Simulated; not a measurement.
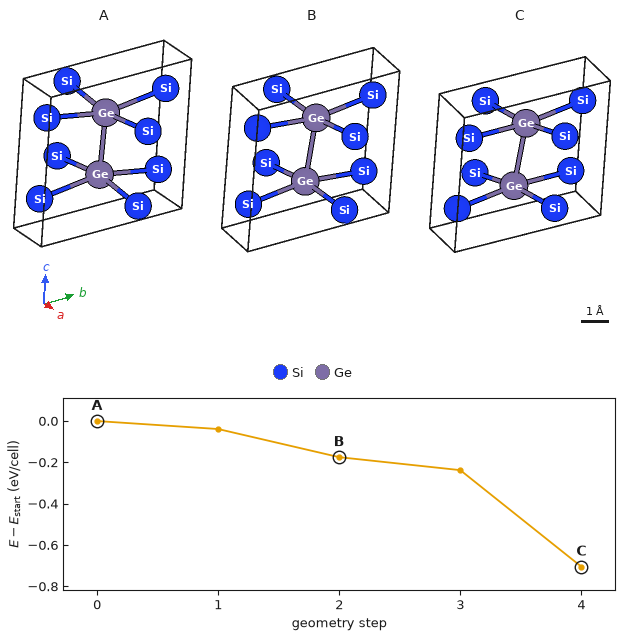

Frames of a relaxation of a crystal of Si$_{4}$Ge (a generated structure, set up in P-1), marked on the history of the run. Style: ball-and-stick. Shown: the cell of the calculation, slightly off an axis.

Method: DFT PBE, scalar-relativistic, plane waves, PAW.

Input
```yaml
crystal:
  lattice:
    - [5.3381396773, 0.0, 0.0]
    - [0.558418268, 5.3791740144, 0.0]
    - [1.8905695967, 1.4912500333, 5.6483941135]
  atoms:
    - { symbol: Si, position: [0.7004331203, 0.0275408125, 0.2770891093] }
    - { symbol: Si, position: [0.7256402214, 0.0374557477, 0.818794496] }
    - { symbol: Si, position: [0.2995668797, 0.9724591875, 0.7229108907] }
    - { symbol: Si, position: [0.2743597786, 0.9625442523, 0.181205504] }
    - { symbol: Si, position: [0.9823032699, 0.7223942439, 0.5851512703] }
    - { symbol: Si, position: [0.9700215369, 0.6885610296, 0.0925843708] }
    - { symbol: Si, position: [0.0176967301, 0.2776057561, 0.4148487297] }
    - { symbol: Si, position: [0.0299784631, 0.3114389704, 0.9074156292] }
    - { symbol: Ge, position: [0.5130450046, 0.5047209535, 0.7071151268] }
    - { symbol: Ge, position: [0.4869549954, 0.4952790465, 0.2928848732] }
basis:
  ecutwfc: 420
kpoints:
  mp_grid: { grid: [8, 8, 8] }
hamiltonian:
  xc: pbe
scf:
  occupations: { method: gaussian, width: 0.1 }
output:
  forces: true
  stress: true
  eigenvalues: true
  write_density: true
  write_potential: true
  elf: true
  volumetric_format: npy
relax:
  adjacent_minimum: "off"
  f_tol: 0.01
  max_steps: 80
  cell: { stress_tol: 0.05 }
```

Run as
```bash
dft run input.yaml --threads 1 --pin off --max-ram 2560MiB --backend cpu --events-out ev --progress --plain --runs-dir out
```

What happens along the run?

Answer. The run was cut off at its time limit before the relaxation converged, so the last structure is only a point on the way. The energy falls by 0.704 eV per cell of the calculation in 4 geometry steps. Largest force component: 0.2 eV/Å at the start, 0.35 eV/Å at the end. The pressure goes from 0.19 to −0.20 GPa. The largest moves relative to the cell, 0.38 Å, are those of Si5 and Si7. Si7 goes along [1 0 −3]. By element the largest moves are Si 0.38 Å, Ge 0.19 Å. The drawn cell changes as follows: a 5.338 → 5.643 Å (+5.7 %), b 5.408 → 5.604 Å (+3.6 %), c 6.140 → 5.574 Å (−9.2 %), α 74.1° → 75.9°, β 72.1° → 72.5°, γ 84.1° → 87.9°; the volume changes by +0.4 %. Some distances before and after: Ge9–Ge10 3.543 → 2.907 Å, Si5–Si6 3.051 → 2.513 Å, Si1–Si4 2.939 → 3.417 Å, Si5–Si7 2.842 → 3.299 Å. New near contacts form: Ge9–Ge10 (3.54 → 2.91 Å). Among the angles between lasting bonds that change: Si4–Si7–Si6 104.1° → 139.6°, Si3–Si8–Si5 110.8° → 138.1°, Si5–Si2–Ge9 134.9° → 161.5°. The space group stays P-1 (No. 2). From step 0 to 2: Si atoms move most (0.16 Å), volume −0.2 %, energy −0.175 eV per cell of the calculation. From step 2 to 4: Si atoms move most (0.27 Å), volume +0.7 %, energy −0.530 eV per cell of the calculation.

```json
{"step": "0", "E − E(0), meV/atom": "0.00", "largest force component, eV/Å": "0.2012", "pressure, GPa": "0.19", "volume, Å³/atom": "16.219"}
{"step": "1", "E − E(0), meV/atom": "-3.86", "largest force component, eV/Å": "0.1297", "pressure, GPa": "-0.12", "volume, Å³/atom": "16.232"}
{"step": "2", "E − E(0), meV/atom": "-17.48", "largest force component, eV/Å": "0.2248", "pressure, GPa": "-0.55", "volume, Å³/atom": "16.183"}
{"step": "3", "E − E(0), meV/atom": "-23.75", "largest force component, eV/Å": "0.4818", "pressure, GPa": "0.43", "volume, Å³/atom": "16.078"}
{"step": "4", "E − E(0), meV/atom": "-70.45", "largest force component, eV/Å": "0.3453", "pressure, GPa": "-0.20", "volume, Å³/atom": "16.289"}
```

The PBE cell relaxation behind this (10 atoms in its input) was stopped at its time limit after 14 min of wall time on one thread of Arm Neoverse V1, with a peak memory of 1.3 GiB. The host was shared with other jobs. The program was a development build.
